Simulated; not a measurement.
**Single-point calculation of LuHg**

System: LuHg (Pm-3m, 2 atoms in the cell).
Method: DFT, PBEsol, plane waves, PAW.

The structure was built on a prototype by a generator; it need not be a known phase.

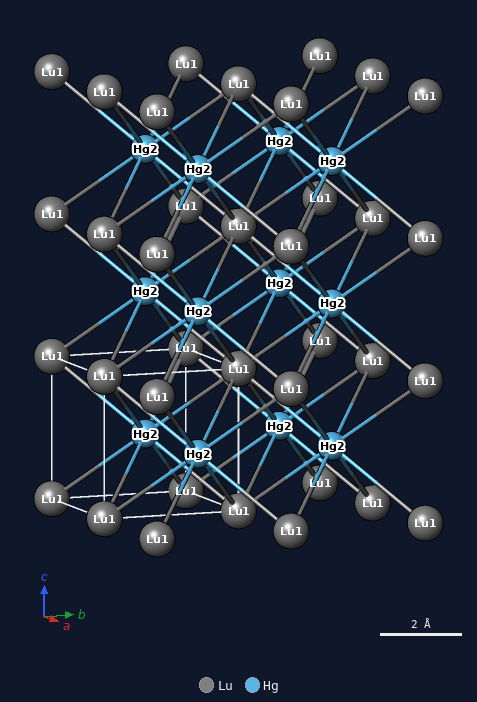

*The structure as given in the input (ball-and-stick view of the cell of the calculation, repeated 2 × 2 × 3, seen slightly off an axis; atoms are numbered from 1 in the order of the input).*

Near neighbours in the crystal (not all of them lie inside the picture): Lu has 8 Hg at 3.11 Å; Hg has 8 Lu at 3.11 Å.

**The input**
```yaml
crystal:
  lattice:
    - [3.5882905736, 0.0, 0.0]
    - [0.0, 3.5882905736, 0.0]
    - [0.0, 0.0, 3.5882905736]
  atoms:
    - { symbol: Lu, position: [0.0, 0.0, 0.0] }
    - { symbol: Hg, position: [0.5, 0.5, 0.5] }
basis:
  ecutwfc: 420
  ecutrho_ratio: 4
kpoints:
  mp_grid: { grid: [8, 8, 8], kspacing: 0.3 }
hamiltonian:
  xc: pbesol
scf:
  occupations: { method: gaussian, width: 0.05 }
  max_iter: 60
output:
  forces: true
  stress: true
```

Launched with:
```bash
dft run input.yaml --threads 4 --pin off --max-ram 4096MiB --backend cpu --events-out ev --progress --plain --runs-dir out
```

**What the program printed**
```
Error: invalid value for `kpoints.mp_grid.kspacing`: mutually exclusive with `grid` — set one or the other
```

**Outcome**

| quantity | value |
| --- | --- |
| outcome | refused by the program |
| space group (tolerance 0.01 Å) | Pm-3m (221) |
| hardware | 4 CPU threads, shared host |

The input was spoiled on purpose: a mesh with a zero or a mesh and a spacing (`kpoints.mp_grid.kspacing`). The program refused the input: “invalid value for `kpoints.mp_grid.kspacing`: mutually exclusive with `grid` — set one or the other”

The run behind this (2 atoms in its input) lasted 0.2 s of wall time on 4 threads (processor not recorded). The program was a development build.
